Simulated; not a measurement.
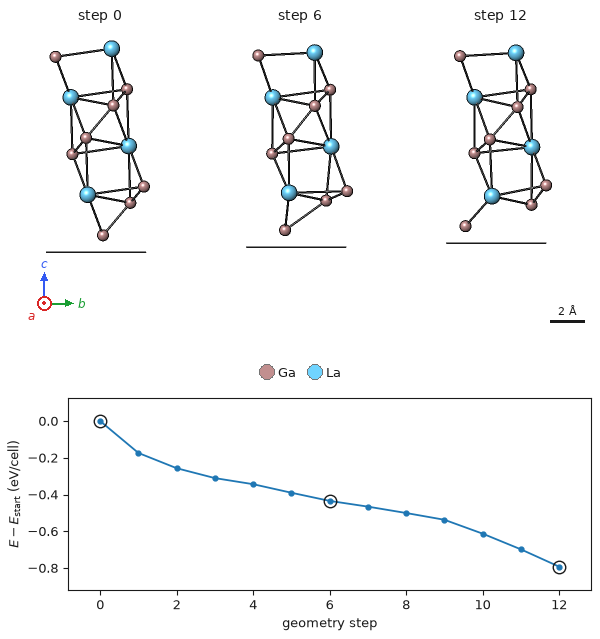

Frames of a relaxation of a slab of composition LaGa₂ (cut from the P6/mmm phase), marked on the history of the run. The picture is a ball-and-stick view of the 2 × 1 repeat of the cell, outlined in the plane, without the vacuum, seen along the a axis.

The slab is the (1 0 1) face of LaGa2.

Method: DFT PBE, scalar-relativistic, plane waves, PAW. Settings: plane-wave cutoff 420 eV; k-point mesh 9 × 6 × 1; occupations gaussian; smearing width 0.1 eV; no spin polarisation; dipole correction; atoms relaxed in a fixed cell; force threshold 0.02 eV/Å; at most 60 steps.

> What happens along the run?

The run was cut off at its time limit before the relaxation converged, so the last structure is only a point on the way. The atom that moves furthest relative to the layer's centre is a Ga atom (2.28 Å at 76° to the normal (+c side)). Largest moves by element: Ga 2.28 Å, La 0.35 Å. The cell stays as it was. Near-neighbour distances that change, for instance: Ga–Ga 4.460 → 2.635 Å, Ga–Ga 2.501 → 4.095 Å, Ga–La 3.351 → 3.536 Å, Ga–La 3.351 → 3.172 Å. Among the angles between lasting bonds that change: Ga–Ga–Ga 120.0° → 113.0°, Ga–La–Ga 80.5° → 86.2°, La–Ga–La 136.2° → 130.8°. The energy falls by 0.793 eV per cell of the calculation in 12 geometry steps. Largest force component: 0.75 eV/Å at the start, 0.19 eV/Å at the end. From step 0 to 6: a Ga atom moves most (1.10 Å), energy −0.435 eV per cell of the calculation. From step 6 to 12: a Ga atom moves most (1.18 Å), energy −0.358 eV per cell of the calculation.

```json
{"step": "0", "E − E(0), meV/atom": "0.00", "largest force component, eV/Å": "0.7486"}
{"step": "1", "E − E(0), meV/atom": "-14.47", "largest force component, eV/Å": "0.3326"}
{"step": "2", "E − E(0), meV/atom": "-21.39", "largest force component, eV/Å": "0.2232"}
{"step": "3", "E − E(0), meV/atom": "-25.88", "largest force component, eV/Å": "0.1445"}
{"step": "4", "E − E(0), meV/atom": "-28.64", "largest force component, eV/Å": "0.1566"}
{"step": "5", "E − E(0), meV/atom": "-32.52", "largest force component, eV/Å": "0.1263"}
{"step": "6", "E − E(0), meV/atom": "-36.21", "largest force component, eV/Å": "0.1515"}
{"step": "7", "E − E(0), meV/atom": "-38.82", "largest force component, eV/Å": "0.1355"}
{"step": "8", "E − E(0), meV/atom": "-41.71", "largest force component, eV/Å": "0.1350"}
{"step": "9", "E − E(0), meV/atom": "-44.77", "largest force component, eV/Å": "0.1821"}
{"step": "10", "E − E(0), meV/atom": "-51.07", "largest force component, eV/Å": "0.2054"}
{"step": "11", "E − E(0), meV/atom": "-58.19", "largest force component, eV/Å": "0.2241"}
{"step": "12", "E − E(0), meV/atom": "-66.05", "largest force component, eV/Å": "0.1882"}
```

Timing: the PBE relaxation behind this (12 atoms in its input) was stopped at its time limit after 37 min of wall time on 2 threads of Arm Neoverse V1, with a peak memory of 1.7 GiB. The command was `dft run input.yaml --threads 2 --pin off --max-ram 5632MiB --backend cpu --events-out ev --progress --plain --runs-dir out`. The host was shared, so the time is rough. The program was a development build.
